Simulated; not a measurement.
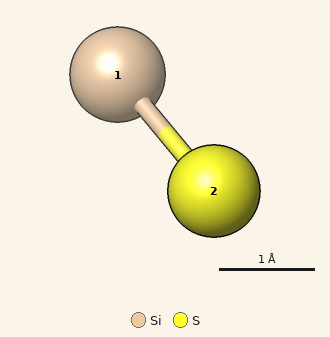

*The input geometry (ball-and-stick view, seen at an oblique angle; atoms are numbered from 1 in the order of the input).*

SiS: molecular dynamics (part 1 of 2)

The run: molecular dynamics of SiS (silylene, thioxo-), SMILES [Si-]#[S+]. Method and program: HF/pcseg-1, RHF.

Figures and captions count atoms from 1; the log counts them from 0 in places.

The program's output
```
Functional definition: HF
  name "HF"
  exchange = exact_x
  correlation = 0
356 factors; integrals over basis functions are off by at most 3.0e-4 eV
mean field evaluation 1: about -18677.2316 eV, gradient 1.7e1 eV
mean field evaluation 2: about -18677.2391 eV, gradient 1.7e1 eV
mean field evaluation 4: about -18678.4373 eV, gradient 1.2e0 eV
mean field evaluation 8: about -18678.4481 eV, gradient 2.2e-4 eV
mean field -18678.44806508 eV, -686.4203056849 hartree, gradient 1.1e-5 eV, S^2 0.000000; 0 other end points of the search recorded, 0 dependent functions left out
the calculation of the forces begins
reference -18678.44806508 eV, -686.4203056849 hartree; 15, 15 occupied and 21, 21 virtual orbitals, 356 factors
md step     0: t =     0.00 fs  T =   300.0 K  F+E_penalty+E_count = -18678.44806508 eV  E_kin = 0.012926 eV  conserved = -18678.43513908 eV  (29 SCF iters)
these checks for a lower state are left out or cut short: starts, cluster_reference, orbital_swaps, neighbouring_geometries, increment
356 factors; integrals over basis functions are off by at most 3.0e-4 eV
mean field evaluation 16: about -18678.4490 eV, gradient 8.1e-5 eV
mean field -18678.44895185 eV, -686.4203382732 hartree, gradient 8.1e-5 eV, S^2 0.000000; 0 other end points of the search recorded, 0 dependent functions left out
the calculation of the forces begins
reference -18678.44895185 eV, -686.4203382732 hartree; 15, 15 occupied and 21, 21 virtual orbitals, 356 factors
md step     1: t =     0.50 fs  T =   320.5 K  F+E_penalty+E_count = -18678.44895185 eV  E_kin = 0.013811 eV  conserved = -18678.43514042 eV  (18 SCF iters)
[... from here on the SCF iterations and repeated set-up lines of each step are left out, up to the last step ...]
md step     2: t =     1.00 fs  T =   338.1 K  F+E_penalty+E_count = -18678.44970849 eV  E_kin = 0.014567 eV  conserved = -18678.43514161 eV  (18 SCF iters)
md step     3: t =     1.50 fs  T =   352.2 K  F+E_penalty+E_count = -18678.45031642 eV  E_kin = 0.015174 eV  conserved = -18678.43514257 eV  (19 SCF iters)
md step     4: t =     2.00 fs  T =   362.5 K  F+E_penalty+E_count = -18678.45076027 eV  E_kin = 0.015617 eV  conserved = -18678.43514334 eV  (19 SCF iters)
md step     5: t =     2.50 fs  T =   368.7 K  F+E_penalty+E_count = -18678.45102811 eV  E_kin = 0.015884 eV  conserved = -18678.43514386 eV  (18 SCF iters)
md step     6: t =     3.00 fs  T =   370.6 K  F+E_penalty+E_count = -18678.45111192 eV  E_kin = 0.015968 eV  conserved = -18678.43514413 eV  (18 SCF iters)
md step     7: t =     3.50 fs  T =   368.2 K  F+E_penalty+E_count = -18678.45100788 eV  E_kin = 0.015864 eV  conserved = -18678.43514412 eV  (18 SCF iters)
md step     8: t =     4.00 fs  T =   361.4 K  F+E_penalty+E_count = -18678.45071656 eV  E_kin = 0.015573 eV  conserved = -18678.43514382 eV  (18 SCF iters)
md step     9: t =     4.50 fs  T =   350.5 K  F+E_penalty+E_count = -18678.45024305 eV  E_kin = 0.015100 eV  conserved = -18678.43514325 eV  (18 SCF iters)
md step    10: t =     5.00 fs  T =   335.5 K  F+E_penalty+E_count = -18678.44959697 eV  E_kin = 0.014455 eV  conserved = -18678.43514240 eV  (18 SCF iters)
md step    11: t =     5.50 fs  T =   316.8 K  F+E_penalty+E_count = -18678.44879228 eV  E_kin = 0.013651 eV  conserved = -18678.43514128 eV  (18 SCF iters)
md step    12: t =     6.00 fs  T =   294.9 K  F+E_penalty+E_count = -18678.44784715 eV  E_kin = 0.012707 eV  conserved = -18678.43513993 eV  (18 SCF iters)
md step    13: t =     6.50 fs  T =   270.3 K  F+E_penalty+E_count = -18678.44678351 eV  E_kin = 0.011645 eV  conserved = -18678.43513836 eV  (18 SCF iters)
md step    14: t =     7.00 fs  T =   243.5 K  F+E_penalty+E_count = -18678.44562663 eV  E_kin = 0.010490 eV  conserved = -18678.43513662 eV  (18 SCF iters)
md step    15: t =     7.50 fs  T =   215.1 K  F+E_penalty+E_count = -18678.44440453 eV  E_kin = 0.009270 eV  conserved = -18678.43513475 eV  (19 SCF iters)
md step    16: t =     8.00 fs  T =   186.0 K  F+E_penalty+E_count = -18678.44314728 eV  E_kin = 0.008014 eV  conserved = -18678.43513279 eV  (18 SCF iters)
md step    17: t =     8.50 fs  T =   156.8 K  F+E_penalty+E_count = -18678.44188627 eV  E_kin = 0.006755 eV  conserved = -18678.43513080 eV  (18 SCF iters)
md step    18: t =     9.00 fs  T =   128.2 K  F+E_penalty+E_count = -18678.44065337 eV  E_kin = 0.005525 eV  conserved = -18678.43512883 eV  (18 SCF iters)
md step    19: t =     9.50 fs  T =   101.0 K  F+E_penalty+E_count = -18678.43948009 eV  E_kin = 0.004353 eV  conserved = -18678.43512693 eV  (19 SCF iters)
md step    20: t =    10.00 fs  T =    75.9 K  F+E_penalty+E_count = -18678.43839671 eV  E_kin = 0.003272 eV  conserved = -18678.43512517 eV  (18 SCF iters)
md step    21: t =    10.50 fs  T =    53.6 K  F+E_penalty+E_count = -18678.43743139 eV  E_kin = 0.002308 eV  conserved = -18678.43512358 eV  (18 SCF iters)
md step    22: t =    11.00 fs  T =    34.5 K  F+E_penalty+E_count = -18678.43660943 eV  E_kin = 0.001487 eV  conserved = -18678.43512222 eV  (18 SCF iters)
md step    23: t =    11.50 fs  T =    19.3 K  F+E_penalty+E_count = -18678.43595248 eV  E_kin = 0.000831 eV  conserved = -18678.43512113 eV  (19 SCF iters)
md step    24: t =    12.00 fs  T =     8.3 K  F+E_penalty+E_count = -18678.43547794 eV  E_kin = 0.000358 eV  conserved = -18678.43512034 eV  (17 SCF iters)
md step    25: t =    12.50 fs  T =     1.8 K  F+E_penalty+E_count = -18678.43519840 eV  E_kin = 0.000079 eV  conserved = -18678.43511988 eV  (17 SCF iters)
md step    26: t =    13.00 fs  T =     0.0 K  F+E_penalty+E_count = -18678.43512130 eV  E_kin = 0.000002 eV  conserved = -18678.43511975 eV  (16 SCF iters)
md step    27: t =    13.50 fs  T =     3.0 K  F+E_penalty+E_count = -18678.43524871 eV  E_kin = 0.000129 eV  conserved = -18678.43511996 eV  (16 SCF iters)
md step    28: t =    14.00 fs  T =    10.6 K  F+E_penalty+E_count = -18678.43557723 eV  E_kin = 0.000457 eV  conserved = -18678.43512051 eV  (17 SCF iters)
md step    29: t =    14.50 fs  T =    22.7 K  F+E_penalty+E_count = -18678.43609810 eV  E_kin = 0.000977 eV  conserved = -18678.43512137 eV  (17 SCF iters)
md step    30: t =    15.00 fs  T =    38.9 K  F+E_penalty+E_count = -18678.43679753 eV  E_kin = 0.001675 eV  conserved = -18678.43512253 eV  (18 SCF iters)
md step    31: t =    15.50 fs  T =    58.8 K  F+E_penalty+E_count = -18678.43765700 eV  E_kin = 0.002533 eV  conserved = -18678.43512394 eV  (29 SCF iters)
md step    32: t =    16.00 fs  T =    81.9 K  F+E_penalty+E_count = -18678.43865390 eV  E_kin = 0.003528 eV  conserved = -18678.43512556 eV  (18 SCF iters)
md step    33: t =    16.50 fs  T =   107.6 K  F+E_penalty+E_count = -18678.43976217 eV  E_kin = 0.004635 eV  conserved = -18678.43512735 eV  (18 SCF iters)
md step    34: t =    17.00 fs  T =   135.2 K  F+E_penalty+E_count = -18678.44095303 eV  E_kin = 0.005824 eV  conserved = -18678.43512926 eV  (18 SCF iters)
md step    35: t =    17.50 fs  T =   164.0 K  F+E_penalty+E_count = -18678.44219582 eV  E_kin = 0.007065 eV  conserved = -18678.43513122 eV  (18 SCF iters)
md step    36: t =    18.00 fs  T =   193.2 K  F+E_penalty+E_count = -18678.44345886 eV  E_kin = 0.008326 eV  conserved = -18678.43513319 eV  (18 SCF iters)
md step    37: t =    18.50 fs  T =   222.2 K  F+E_penalty+E_count = -18678.44471033 eV  E_kin = 0.009575 eV  conserved = -18678.43513511 eV  (19 SCF iters)
md step    38: t =    19.00 fs  T =   250.2 K  F+E_penalty+E_count = -18678.44591908 eV  E_kin = 0.010782 eV  conserved = -18678.43513693 eV  (18 SCF iters)
md step    39: t =    19.50 fs  T =   276.6 K  F+E_penalty+E_count = -18678.44705548 eV  E_kin = 0.011917 eV  conserved = -18678.43513861 eV  (18 SCF iters)
md step    40: t =    20.00 fs  T =   300.6 K  F+E_penalty+E_count = -18678.44809213 eV  E_kin = 0.012952 eV  conserved = -18678.43514010 eV  (18 SCF iters)
md step    41: t =    20.50 fs  T =   321.8 K  F+E_penalty+E_count = -18678.44900454 eV  E_kin = 0.013863 eV  conserved = -18678.43514137 eV  (18 SCF iters)
md step    42: t =    21.00 fs  T =   339.5 K  F+E_penalty+E_count = -18678.44977165 eV  E_kin = 0.014629 eV  conserved = -18678.43514239 eV  (18 SCF iters)
md step    43: t =    21.50 fs  T =   353.5 K  F+E_penalty+E_count = -18678.45037631 eV  E_kin = 0.015233 eV  conserved = -18678.43514314 eV  (18 SCF iters)
md step    44: t =    22.00 fs  T =   363.5 K  F+E_penalty+E_count = -18678.45080561 eV  E_kin = 0.015662 eV  conserved = -18678.43514362 eV  (18 SCF iters)
md step    45: t =    22.50 fs  T =   369.2 K  F+E_penalty+E_count = -18678.45105104 eV  E_kin = 0.015907 eV  conserved = -18678.43514381 eV  (18 SCF iters)
md step    46: t =    23.00 fs  T =   370.5 K  F+E_penalty+E_count = -18678.45110863 eV  E_kin = 0.015965 eV  conserved = -18678.43514372 eV  (18 SCF iters)
md step    47: t =    23.50 fs  T =   367.5 K  F+E_penalty+E_count = -18678.45097890 eV  E_kin = 0.015836 eV  conserved = -18678.43514336 eV  (18 SCF iters)
md step    48: t =    24.00 fs  T =   360.3 K  F+E_penalty+E_count = -18678.45066674 eV  E_kin = 0.015524 eV  conserved = -18678.43514274 eV  (18 SCF iters)
md step    49: t =    24.50 fs  T =   349.0 K  F+E_penalty+E_count = -18678.45018115 eV  E_kin = 0.015039 eV  conserved = -18678.43514188 eV  (18 SCF iters)
md step    50: t =    25.00 fs  T =   334.1 K  F+E_penalty+E_count = -18678.44953496 eV  E_kin = 0.014394 eV  conserved = -18678.43514084 eV  (19 SCF iters)
md step    51: t =    25.50 fs  T =   315.8 K  F+E_penalty+E_count = -18678.44874438 eV  E_kin = 0.013605 eV  conserved = -18678.43513958 eV  (19 SCF iters)
md step    52: t =    26.00 fs  T =   294.5 K  F+E_penalty+E_count = -18678.44782864 eV  E_kin = 0.012690 eV  conserved = -18678.43513818 eV  (18 SCF iters)
md step    53: t =    26.50 fs  T =   270.9 K  F+E_penalty+E_count = -18678.44680951 eV  E_kin = 0.011673 eV  conserved = -18678.43513676 eV  (18 SCF iters)
md step    54: t =    27.00 fs  T =   245.4 K  F+E_penalty+E_count = -18678.44571042 eV  E_kin = 0.010575 eV  conserved = -18678.43513516 eV  (19 SCF iters)
md step    55: t =    27.50 fs  T =   218.7 K  F+E_penalty+E_count = -18678.44455650 eV  E_kin = 0.009423 eV  conserved = -18678.43513351 eV  (18 SCF iters)
md step    56: t =    28.00 fs  T =   191.3 K  F+E_penalty+E_count = -18678.44337359 eV  E_kin = 0.008242 eV  conserved = -18678.43513185 eV  (18 SCF iters)
md step    57: t =    28.50 fs  T =   163.8 K  F+E_penalty+E_count = -18678.44218781 eV  E_kin = 0.007058 eV  conserved = -18678.43513021 eV  (18 SCF iters)
md step    58: t =    29.00 fs  T =   136.9 K  F+E_penalty+E_count = -18678.44102503 eV  E_kin = 0.005896 eV  conserved = -18678.43512862 eV  (19 SCF iters)
md step    59: t =    29.50 fs  T =   111.0 K  F+E_penalty+E_count = -18678.43991033 eV  E_kin = 0.004783 eV  conserved = -18678.43512712 eV  (19 SCF iters)
md step    60: t =    30.00 fs  T =    86.8 K  F+E_penalty+E_count = -18678.43886749 eV  E_kin = 0.003742 eV  conserved = -18678.43512572 eV  (18 SCF iters)
md step    61: t =    30.50 fs  T =    64.8 K  F+E_penalty+E_count = -18678.43791859 eV  E_kin = 0.002794 eV  conserved = -18678.43512447 eV  (18 SCF iters)
md step    62: t =    31.00 fs  T =    45.5 K  F+E_penalty+E_count = -18678.43708354 eV  E_kin = 0.001960 eV  conserved = -18678.43512337 eV  (19 SCF iters)
md step    63: t =    31.50 fs  T =    29.2 K  F+E_penalty+E_count = -18678.43637978 eV  E_kin = 0.001257 eV  conserved = -18678.43512246 eV  (28 SCF iters)
md step    64: t =    32.00 fs  T =    16.2 K  F+E_penalty+E_count = -18678.43582189 eV  E_kin = 0.000700 eV  conserved = -18678.43512173 eV  (19 SCF iters)
md step    65: t =    32.50 fs  T =     7.0 K  F+E_penalty+E_count = -18678.43542140 eV  E_kin = 0.000300 eV  conserved = -18678.43512122 eV  (17 SCF iters)
md step    66: t =    33.00 fs  T =     1.5 K  F+E_penalty+E_count = -18678.43518655 eV  E_kin = 0.000066 eV  conserved = -18678.43512091 eV  (17 SCF iters)
md step    67: t =    33.50 fs  T =     0.0 K  F+E_penalty+E_count = -18678.43512218 eV  E_kin = 0.000001 eV  conserved = -18678.43512083 eV  (17 SCF iters)
md step    68: t =    34.00 fs  T =     2.5 K  F+E_penalty+E_count = -18678.43522961 eV  E_kin = 0.000109 eV  conserved = -18678.43512097 eV  (17 SCF iters)
md step    69: t =    34.50 fs  T =     8.9 K  F+E_penalty+E_count = -18678.43550662 eV  E_kin = 0.000385 eV  conserved = -18678.43512132 eV  (17 SCF iters)
md step    70: t =    35.00 fs  T =    19.2 K  F+E_penalty+E_count = -18678.43594752 eV  E_kin = 0.000826 eV  conserved = -18678.43512189 eV  (17 SCF iters)
md step    71: t =    35.50 fs  T =    33.0 K  F+E_penalty+E_count = -18678.43654324 eV  E_kin = 0.001421 eV  conserved = -18678.43512266 eV  (18 SCF iters)
md step    72: t =    36.00 fs  T =    50.1 K  F+E_penalty+E_count = -18678.43728144 eV  E_kin = 0.002158 eV  conserved = -18678.43512362 eV  (19 SCF iters)
md step    73: t =    36.50 fs  T =    70.1 K  F+E_penalty+E_count = -18678.43814681 eV  E_kin = 0.003022 eV  conserved = -18678.43512475 eV  (18 SCF iters)
md step    74: t =    37.00 fs  T =    92.7 K  F+E_penalty+E_count = -18678.43912126 eV  E_kin = 0.003995 eV  conserved = -18678.43512603 eV  (19 SCF iters)
md step    75: t =    37.50 fs  T =   117.4 K  F+E_penalty+E_count = -18678.44018429 eV  E_kin = 0.005057 eV  conserved = -18678.43512744 eV  (19 SCF iters)
md step    76: t =    38.00 fs  T =   143.5 K  F+E_penalty+E_count = -18678.44131337 eV  E_kin = 0.006184 eV  conserved = -18678.43512895 eV  (19 SCF iters)
md step    77: t =    38.50 fs  T =   170.7 K  F+E_penalty+E_count = -18678.44248432 eV  E_kin = 0.007354 eV  conserved = -18678.43513054 eV  (18 SCF iters)
md step    78: t =    39.00 fs  T =   198.2 K  F+E_penalty+E_count = -18678.44367183 eV  E_kin = 0.008540 eV  conserved = -18678.43513217 eV  (19 SCF iters)
md step    79: t =    39.50 fs  T =   225.5 K  F+E_penalty+E_count = -18678.44484993 eV  E_kin = 0.009716 eV  conserved = -18678.43513381 eV  (19 SCF iters)
these checks for a lower state are left out or cut short: starts, cluster_reference, orbital_swaps, neighbouring_geometries, increment
356 factors; integrals over basis functions are off by at most 2.9e-4 eV
mean field -18678.44599250 eV, -686.4202295190 hartree, gradient 7.0e-5 eV, S^2 0.000000; 0 other end points of the search recorded, 0 dependent functions left out
the calculation of the forces begins
reference -18678.44599250 eV, -686.4202295190 hartree; 15, 15 occupied and 21, 21 virtual orbitals, 356 factors
356 factors; integrals over basis functions are off by at most 2.9e-4 eV
mean field evaluation 448: about -18678.4460 eV, gradient 1.1e-5 eV
mean field -18678.44599250 eV, -686.4202295190 hartree, gradient 7.0e-5 eV, S^2 0.000000; 1 other end points of the search recorded, 0 dependent functions left out
the calculation of the forces begins
reference -18678.44599250 eV, -686.4202295190 hartree; 15, 15 occupied and 21, 21 virtual orbitals, 356 factors
md step    80: t =    40.00 fs  T =   252.0 K  F+E_penalty+E_count = -18678.44599250 eV  E_kin = 0.010857 eV  conserved = -18678.43513542 eV  (29 SCF iters)
```

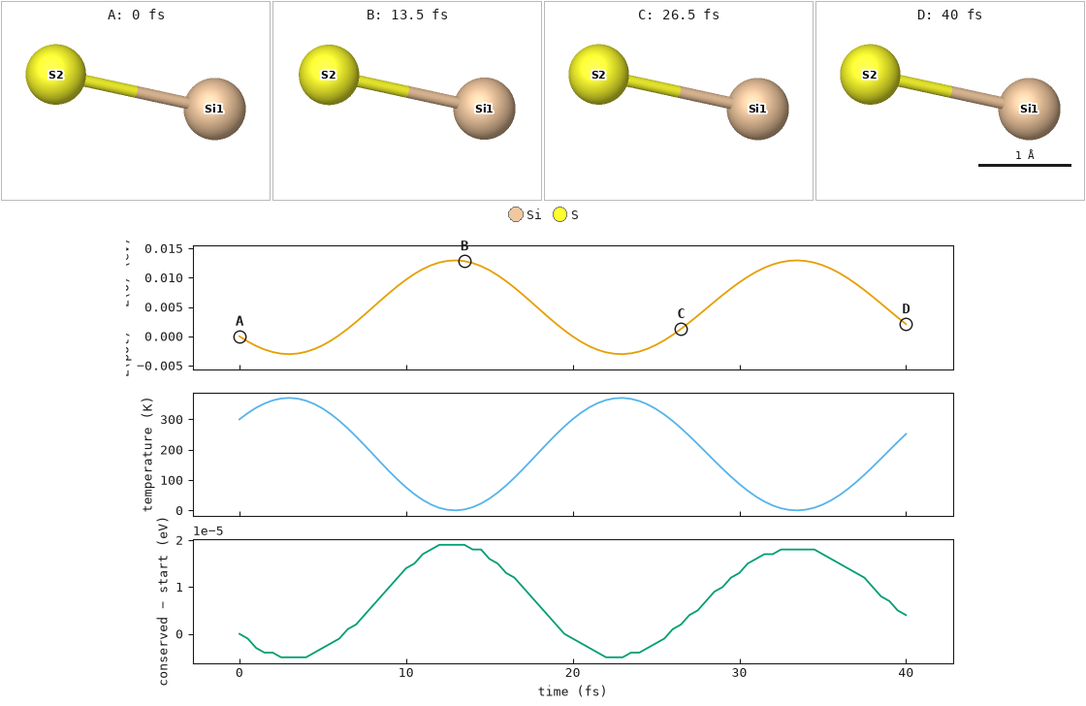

*Frames of the molecular dynamics (ball-and-stick, seen at a tilt) above the curves, on which the letters mark them.*

The trajectory kept here has 81 frames over 40 fs. The temperature starts at 300 K, ranges from 0 to 371 K and averages 181 K over the second half. The potential energy ends 0.002 eV above its first value. The conserved quantity stays within 2.4e-05 eV. After an unweighted best fit of the last frame on the first, the root-mean-square displacement is 0.00 Å.

```
Total energy: -18678.44599250 eV, -686.4202295190 hartree
Atom 0 at     0.000000     0.000000    -0.002086 Å, force    -0.000000     0.000000     0.596199 eV/Å
Atom 1 at    -0.000000     0.000000     1.931149 Å, force     0.000000     0.000000    -0.596199 eV/Å
Dipole moment:    -0.000000    -0.000000    -0.542012 e Å
```

Trajectory as extended XYZ (Å, eV, eV/Å), 81 frames, from step=0 to step=80
```
2
Properties=species:S:1:pos:R:3:forces:R:3 step=0 time_fs=0.0 energy=-18678.44807 temperature=300.0
Si    0.0000    0.0000    0.0000    0.0000   0.0000   0.4626
S     0.0000    0.0000    1.9293    0.0000   0.0000  -0.4626
2
Properties=species:S:1:pos:R:3:forces:R:3 step=1 time_fs=0.5 energy=-18678.44895 temperature=320.5
Si    0.0000    0.0000    0.0011    0.0000   0.0000   0.3907
S     0.0000    0.0000    1.9284    0.0000   0.0000  -0.3907
2
Properties=species:S:1:pos:R:3:forces:R:3 step=2 time_fs=1.0 energy=-18678.44971 temperature=338.1
Si    0.0000    0.0000    0.0022    0.0000   0.0000   0.3159
S     0.0000    0.0000    1.9274    0.0000   0.0000  -0.3159
2
Properties=species:S:1:pos:R:3:forces:R:3 step=3 time_fs=1.5 energy=-18678.45032 temperature=352.2
Si    0.0000    0.0000    0.0034    0.0000   0.0000   0.2386
S     0.0000    0.0000    1.9263    0.0000   0.0000  -0.2386
2
Properties=species:S:1:pos:R:3:forces:R:3 step=4 time_fs=2.0 energy=-18678.45076 temperature=362.5
Si    0.0000    0.0000    0.0046    0.0000   0.0000   0.1592
S     0.0000    0.0000    1.9253    0.0000   0.0000  -0.1592
2
Properties=species:S:1:pos:R:3:forces:R:3 step=5 time_fs=2.5 energy=-18678.45103 temperature=368.7
Si    0.0000    0.0000    0.0058    0.0000   0.0000   0.0781
S     0.0000    0.0000    1.9242    0.0000   0.0000  -0.0781
2
Properties=species:S:1:pos:R:3:forces:R:3 step=6 time_fs=3.0 energy=-18678.45111 temperature=370.6
Si    0.0000    0.0000    0.0070    0.0000   0.0000  -0.0043
S     0.0000    0.0000    1.9232    0.0000   0.0000   0.0043
2
Properties=species:S:1:pos:R:3:forces:R:3 step=7 time_fs=3.5 energy=-18678.45101 temperature=368.2
Si    0.0000    0.0000    0.0082    0.0000   0.0000  -0.0875
S     0.0000    0.0000    1.9221    0.0000   0.0000   0.0875
2
Properties=species:S:1:pos:R:3:forces:R:3 step=8 time_fs=4.0 energy=-18678.45072 temperature=361.4
Si    0.0000    0.0000    0.0094    0.0000   0.0000  -0.1711
S     0.0000    0.0000    1.9211    0.0000   0.0000   0.1711
2
Properties=species:S:1:pos:R:3:forces:R:3 step=9 time_fs=4.5 energy=-18678.45024 temperature=350.5
Si    0.0000    0.0000    0.0106    0.0000   0.0000  -0.2544
S     0.0000    0.0000    1.9200    0.0000   0.0000   0.2544
2
Properties=species:S:1:pos:R:3:forces:R:3 step=10 time_fs=5.0 energy=-18678.44960 temperature=335.5
Si    0.0000    0.0000    0.0118    0.0000   0.0000  -0.3370
S     0.0000    0.0000    1.9190    0.0000   0.0000   0.3370
2
Properties=species:S:1:pos:R:3:forces:R:3 step=11 time_fs=5.5 energy=-18678.44879 temperature=316.8
Si    0.0000    0.0000    0.0129    0.0000   0.0000  -0.4183
S     0.0000    0.0000    1.9180    0.0000   0.0000   0.4183
2
Properties=species:S:1:pos:R:3:forces:R:3 step=12 time_fs=6.0 energy=-18678.44785 temperature=294.9
Si    0.0000    0.0000    0.0140    0.0000   0.0000  -0.4978
S     0.0000    0.0000    1.9170    0.0000   0.0000   0.4978
```

The run behind this (2 atoms in its input) took 15 s on one thread of Arm Neoverse V1. Launch command: `dft run in.yaml --threads 1 --pin off --max-ram 2610MiB --events-out events.jsonl --progress --plain --runs-dir runs`. The host was shared, and the program was a development build.
